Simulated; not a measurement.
## Run report: Gd, single-point calculation (part 1 of 2)

The run: single-point calculation of Gd (P6₃/mmc, 2 atoms in the cell). Method and program: DFT LDA+U, scalar-relativistic, plane waves, PAW, Ueff = 5 eV on Gd f.

It belongs to a series of runs on one base structure; here: flat spin spiral, q = 0 GAMMA. Figures and captions count atoms from 1; the log counts them from 0 in places.

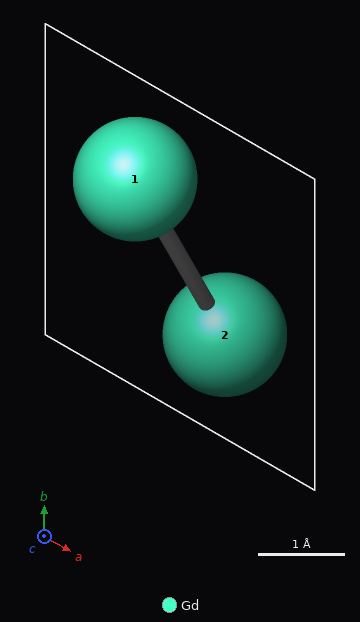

The structure as given in the input (ball-and-stick view of the cell of the calculation, along the c axis; atoms are numbered from 1 in the order of the input). An atom can appear more than once, as a periodic image.

## Input
```yaml
crystal:
  lattice:
    - [3.6399995402, 0.0, 0.0]
    - [-1.8199997701, 3.1523320716, 0.0]
    - [0.0, 0.0, 5.7803192698]
  atoms:
    - { symbol: Gd, position: [0.3333333333, 0.6666666667, 0.75], spin: 8.21, spin_axis: [1.0, 0.0, 0.0] }
    - { symbol: Gd, position: [0.6666666667, 0.3333333333, 0.25], spin: 8.21, spin_axis: [1.0, 0.0, 0.0] }
basis:
  ecutwfc: 420
  ecutrho_ratio: 4
kpoints:
  mp_grid: { grid: [10, 10, 6] }
hamiltonian:
  xc: lda
  hubbard: { sites: [{ species: Gd, l: f, u_eff: 5.0 }] }
scf:
  occupations: { method: gaussian, width: 0.05 }
  lower_state_search: "off"
output:
  forces: true
  stress: false
  eigenvalues: true
  populations: true
  hubbard: { sites: [{ species: Gd, l: f }] }
magnetization:
  noncollinear: true
  spin_orbit: false
  spin_spiral: { q: [0, 0, 0] }
```

Launched with:
```bash
dft run input.yaml --threads 4 --pin off --max-ram 9216MiB --backend cpu --events-out ev --progress --plain --runs-dir out
```

## The program's output
```
Warning: magnetization.spin_spiral: disabling space-group detection — beside a Hubbard shell, its report or a lock it is not worked out which of the operations that keep the spiral keep those too, and one that does not would average them into another order's, and files of the run's orbitals state none, so no spatial operation reduces the k-mesh or symmetrises the density; of a planar spiral with no Hubbard correction or report and no files of its own orbitals, on a mesh that holds points beside their negatives, k and −k, whose spinors are each other's conjugates with the components exchanged, are solved as one point, and the moment along z is held at nought; crystal.symmetry.detect: false solves the whole mesh
Gd: projections on atomic orbitals take those of the free atom [Kr 4d10] 4f7 5s2 5p6 5d1 6s2, of charge +0.00 (hamiltonian.pseudopotentials.projection_atoms); the dataset's partial waves leave at most 2.5e-4 of an orbital's norm unspanned inside its sphere
band count auto-derived: 60, from the close of a first SCF at 44 (N_el = 36.0; filled up to band 36; 44 by the electrons, moments and atoms)
Engine: dft, x86_64-unknown-linux-gnu
Pseudopotentials: kind: paw
Pseudopotential: Gd, paw, valence charge 18, recommended cutoff 420 eV (normal), Gd.paw
Functional definition: SPW92
  exchange = slater_x
  correlation = pw_c
Crystal: 2 atoms, lattice volume = 66.326 Å³
Basis set: ecut = 420 eV, 1291 PW (Γ)
Bands: 44, of which v1, the nominal top of the filled ones, is band 36 counted from 1 (35 counted from 0)
Symmetry: 1 space group operations
k-points: 600
Spin spiral: q = (0, 0, 0) of the reciprocal vectors; moments are told in the frame that turns with it, a site's in that at the site
Non-local potential: Gd, projectors of the file, l = 0: 3, l = 1: 2, l = 2: 2, l = 3: 3
PAW form: soft (Blöchl's): semilocal exchange-correlation on the pseudo side does not see the compensation charge
PAW frozen core: Gd, regenerated for the run's functional, and the local potential with it (the file was generated under x = pbe(κ = 0.804, μ = 0.2195149727645171), c = pbe(β = 0.06672455060314922))
PAW one-centre angular grid: Gd, 590 points (default); XC on 64 Gauss nodes
Initial density: superposition of atomic densities (chi_scale 0.1, normalization cell)
Starting moments: Σ|m| = 16.42 μB on 2 of 2 sites
Initial wavefunctions: pseudopotential atomic-orbital guess
Functional: x = slater, c = lda
SCF iter   1: F=—  HF=-18248.994160 eV  |F-HF|=—  |Δ(HF+E_count)|=         —  Δρ=4.63e-1  dr2=2.21e0  dr2_m=3.25e1  ethr=3.10e-3  |M|=1.64e1 ∫|m|=1.64e1 μB  |m|>n=0.0e0 m-floor=0.0e0 τ_xc=4.4e-31  β_m=1.00  ⟨swp⟩=10.1  Hψ=116678  notcnv=0
preconditioner: auto → Kerker (q_TF=auto, 2.464 Å⁻¹)  [metal: Δε(μ)=0.018 eV  Ē_g=11.746 eV  σ=0.050 eV  W_gap=0.20  n_scr=22 (ndim 8)  ℏωp=25.8 eV  f_vac=0.000  D(μ)=4.18/eV (n_scr^D=36)]
spin=Noncollinear: Kerker preconditioning applied to the charge; magnetization (m_x, m_y, m_z) channels mix plain (no charge-response kernel on spin).
SCF iter   2: F=—  HF=-18244.476633 eV  |F-HF|=—  |Δ(HF+E_count)|=    4.52e0  Δρ=3.70e-2  dr2=8.90e-1  dr2_m=1.96e-1  ethr=3.10e-3  |M|=1.58e1 ∫|m|=1.58e1 μB  |m|>n=0.0e0 m-floor=0.0e0 τ_xc=4.4e-23  β_m=0.30  ⟨swp⟩=4.5  Hψ=61229  notcnv=0  defer=1364
SCF iter   3: F=—  HF=-18249.297606 eV  |F-HF|=—  |Δ(HF+E_count)|=    4.82e0  Δρ=3.34e-2  dr2=7.33e-2  dr2_m=1.70e-1  ethr=2.47e-3  |M|=1.57e1 ∫|m|=1.57e1 μB  |m|>n=0.0e0 m-floor=0.0e0 τ_xc=7.7e-23  β_m=0.30  ⟨swp⟩=5.3  Hψ=60006  notcnv=0  defer=1848
SCF iter   4: F=—  HF=-18251.397102 eV  |F-HF|=—  |Δ(HF+E_count)|=    2.10e0  Δρ=2.51e-2  dr2=1.06e-2  dr2_m=9.58e-2  ethr=2.04e-4  |M|=1.56e1 ∫|m|=1.56e1 μB  |m|>n=0.0e0 m-floor=0.0e0 τ_xc=1.1e-22  β_m=0.30  ⟨swp⟩=5.8  Hψ=63479  notcnv=0  defer=1681
SCF iter   5: F=—  HF=-18252.433348 eV  |F-HF|=—  |Δ(HF+E_count)|=    1.04e0  Δρ=1.90e-2  dr2=8.10e-3  dr2_m=5.50e-2  ethr=2.95e-5  |M|=1.56e1 ∫|m|=1.56e1 μB  |m|>n=0.0e0 m-floor=0.0e0 τ_xc=1.9e-22  β_m=0.30  ⟨swp⟩=4.6  Hψ=72372  notcnv=0  defer=1681
SCF iter   6: F=—  HF=-18252.899476 eV  |F-HF|=—  |Δ(HF+E_count)|=   4.66e-1  Δρ=1.37e-2  dr2=1.72e-3  dr2_m=2.85e-2  ethr=2.25e-5  |M|=1.55e1 ∫|m|=1.55e1 μB  |m|>n=0.0e0 m-floor=0.0e0 τ_xc=2.5e-22  β_m=0.30  ⟨swp⟩=3.6  Hψ=53332  notcnv=0  defer=1679
SCF iter   7: F=—  HF=-18253.133398 eV  |F-HF|=—  |Δ(HF+E_count)|=   2.34e-1  Δρ=9.22e-3  dr2=1.05e-4  dr2_m=1.29e-2  ethr=4.79e-6  |M|=1.55e1 ∫|m|=1.55e1 μB  |m|>n=0.0e0 m-floor=0.0e0 τ_xc=3.6e-22  β_m=0.30  ⟨swp⟩=5.0  Hψ=66166  notcnv=0  defer=1463
Mixer restart at iter 7: flushing history
spin-set hold released at iteration 7 (site moments contracting): the magnetisation degrees of freedom join the quasi-Newton model from the next iteration; the mixer history was flushed
SCF iter   8: F=—  HF=-18253.251795 eV  |F-HF|=—  |Δ(HF+E_count)|=   1.18e-1  Δρ=6.22e-3  dr2=1.04e-4  dr2_m=5.89e-3  ethr=2.91e-7  |M|=1.55e1 ∫|m|=1.55e1 μB  |m|>n=0.0e0 m-floor=0.0e0 τ_xc=3.1e-22  β_m=0.65  ⟨swp⟩=4.4  Hψ=73023  notcnv=0  defer=1463
SCF iter   9: F=—  HF=-18253.369308 eV  |F-HF|=—  |Δ(HF+E_count)|=   1.18e-1  Δρ=8.21e-4  dr2=2.63e-4  dr2_m=1.02e-4  ethr=2.89e-7  |M|=1.55e1 ∫|m|=1.55e1 μB  |m|>n=0.0e0 m-floor=0.0e0 τ_xc=2.2e-22  β_m=0.75  ⟨swp⟩=5.5  Hψ=81426  notcnv=0  defer=1463
SCF iter  10: F=—  HF=-18253.369262 eV  |F-HF|=—  |Δ(HF+E_count)|=   4.52e-5  Δρ=1.36e-4  dr2=1.41e-5  dr2_m=2.60e-6  ethr=2.89e-7  |M|=1.55e1 ∫|m|=1.55e1 μB  |m|>n=0.0e0 m-floor=0.0e0 τ_xc=1.0e-22  β_m=0.84  ⟨swp⟩=3.0  Hψ=53756  notcnv=0  defer=1463
SCF iter  11: F=—  HF=-18253.369252 eV  |F-HF|=—  |Δ(HF+E_count)|=   1.00e-5  Δρ=1.74e-4  dr2=2.05e-5  dr2_m=1.58e-6  ethr=3.92e-8  |M|=1.55e1 ∫|m|=1.55e1 μB  |m|>n=0.0e0 m-floor=0.0e0 τ_xc=8.9e-23  β_m=0.69  ⟨swp⟩=3.0  Hψ=56311  notcnv=0  defer=1472
SCF iter  12: F=—  HF=-18253.369239 eV  |F-HF|=—  |Δ(HF+E_count)|=   1.32e-5  Δρ=5.94e-5  dr2=3.16e-6  dr2_m=1.92e-7  ethr=3.92e-8  |M|=1.55e1 ∫|m|=1.55e1 μB  |m|>n=0.0e0 m-floor=0.0e0 τ_xc=7.3e-23  β_m=0.85  ⟨swp⟩=2.2  Hψ=46929  notcnv=0  defer=1472
SCF iter  13: F=—  HF=-18253.369237 eV  |F-HF|=—  |Δ(HF+E_count)|=   2.26e-6  Δρ=1.37e-5  dr2=1.85e-7  dr2_m=1.03e-8  ethr=8.78e-9  |M|=1.55e1 ∫|m|=1.55e1 μB  |m|>n=0.0e0 m-floor=0.0e0 τ_xc=5.4e-23  β_m=0.92  ⟨swp⟩=2.8  Hψ=50303  notcnv=0  defer=1472
SCF iter  14: F=-18253.369237 eV  HF=-18253.369237 eV  |F-HF|=3.74e-9  |Δ(HF+E_count)|=   1.16e-7  Δρ=3.29e-6  dr2=7.13e-9  dr2_m=1.87e-10  ethr=2.78e-10  |M|=1.55e1 ∫|m|=1.55e1 μB  |m|>n=0.0e0 m-floor=0.0e0 τ_xc=1.6e-23  ⟨swp⟩=26.3  Hψ=193276  notcnv=0
SCF 1, on 44 bands, converged in 14 iterations: F = -18253.369237 eV; the run's SCF on all bands comes behind
  greatest PAW one-centre occupation: 0.988 electrons in one spin orbital (limit 2), on the Gd atom at site 1 (counted from 0), in its partial waves of l = 0
The result of the SCF on 44 bands, without a stress, told ahead of the SCF on all bands, whose result is the run's:
SCF converged after 14 iterations
Magnetization: |M| = 15.4887 μB,  M = (+15.4887, -0.0000, -0.0000) μB
Absolute magnetization: 15.4887 μB (∫|m|, with the PAW one-centre terms)
  site 0: m = (+7.4591, -0.0000, -0.0000) μB, |m| = 7.4591 μB  (R = 1.47 Å)
  site 1: m = (+7.4591, -0.0000, -0.0000) μB, |m| = 7.4591 μB  (R = 1.47 Å)
Free energy (F): -18253.369237 eV
Harris-Foulkes:  -18253.369237 eV  (|F-HF|=3.74e-9)
Internal energy: -18253.368364 eV  (E = F + TS)
E sigma→0 (E₀):  -18253.368800 eV
Entropy (-TS):   -0.000873 eV (-0.436 meV/atom)
Fermi energy:    11.963042 eV
--- Per-component energies (eV) ---
  E_band       = -120.175782
  E_kinetic    = 808.771234
  E_local      = -4249.809676  (includes V_loc(G=0)·N_el)
  E_nonlocal   = 585.240032
  E_hartree    = 1744.864208
  E_xc         = -462.881595
  E_vxc        = -505.227777  (∫ρ·V_xc dr)
  E_hubbard    = 0.053807  (on-site DFT+U / exact-exchange correction)
  E_vhub       = -34.909504  (the Hubbard potential's part of the band-sum identity)
  E_paw        = -12488.606389  (= ΣΔE_a)
  E_vpaw       = -213.973574  (= ΣTr[D̂ρ^β])
  E_aug_tail   = 0.000000  (compensation charges beyond the density's cutoff)
  E_ewald      = -4193.558052
  E_core_change = 2.558066  (= ΣΔE_core)
  E_smearing   = -0.000873  (= −TS)
  E_closure    = -0.000000  (closes the sum)
  Σ components = -18253.369237   (vs F -18253.369237, Δ=0.00e0)
--- Forces (eV/Å), atoms counted from 1 ---
  atom   1  Gd     0.00000001     0.00000004    -0.00000527
  atom   2  Gd     0.00000002     0.00000002     0.00000527
  max |Σ_I F_I| component: 5.38e-8 eV/Å
--- Band table (eV; the first three rows and the last of 600) ---
  k-point 0: bands = ["-33.5210", "-33.4525", "-30.4614", "-30.3752", "-11.2657", "-10.6660", "-10.6660", "-10.5595", "-10.5595", "-10.5381", "-9.0061", "-8.2661", "-8.2661", "-8.1403", "-8.1403", "-8.1248", "4.1817", "4.1916", "4.2045", "4.2427", "4.2427", "4.2513", "4.2513", "4.2647", "4.2647", "4.2714", "4.3089", "4.3089", "4.3323", "4.3375", "6.8864", "7.7225", "9.4426", "10.3823", "13.0520", "13.1175", "13.1175", "13.3046", "13.7370", "13.7370", "13.7969", "13.9832", "14.0395", "14.0395"]
  k-point 1: bands = ["-33.5164", "-33.4571", "-30.4556", "-30.3810", "-11.2201", "-10.6589", "-10.6589", "-10.5904", "-10.5667", "-10.5667", "-8.9517", "-8.2577", "-8.2577", "-8.1892", "-8.1488", "-8.1488", "4.1737", "4.1996", "4.2062", "4.2273", "4.2273", "4.2533", "4.2533", "4.2692", "4.2722", "4.2722", "4.3154", "4.3154", "4.3327", "4.3371", "7.0823", "7.9272", "9.3762", "10.3090", "12.7436", "13.0193", "13.0193", "13.1384", "13.5223", "13.5865", "13.5865", "13.9107", "14.0251", "14.0251"]
  k-point 2: bands = ["-33.5040", "-33.4697", "-30.4400", "-30.3969", "-11.0934", "-10.7303", "-10.6396", "-10.6396", "-10.5863", "-10.5863", "-8.8000", "-8.3606", "-8.2349", "-8.2349", "-8.1720", "-8.1720", "4.1709", "4.1881", "4.2183", "4.2183", "4.2271", "4.2343", "4.2343", "4.2612", "4.2965", "4.2965", "4.3206", "4.3206", "4.3336", "4.3362", "7.6272", "8.4936", "9.0501", "9.9640", "12.3322", "12.7420", "12.9387", "12.9387", "13.1678", "13.2806", "13.2806", "13.5862", "14.0210", "14.0210"]
```

The LDA+U single point behind this (2 atoms in its input) took 4.9 min of wall time on 4 threads of Intel Xeon 6975P-C (Granite Rapids), with a peak memory of 5.8 GiB. The host was shared, so the time is rough. The program was a development build.
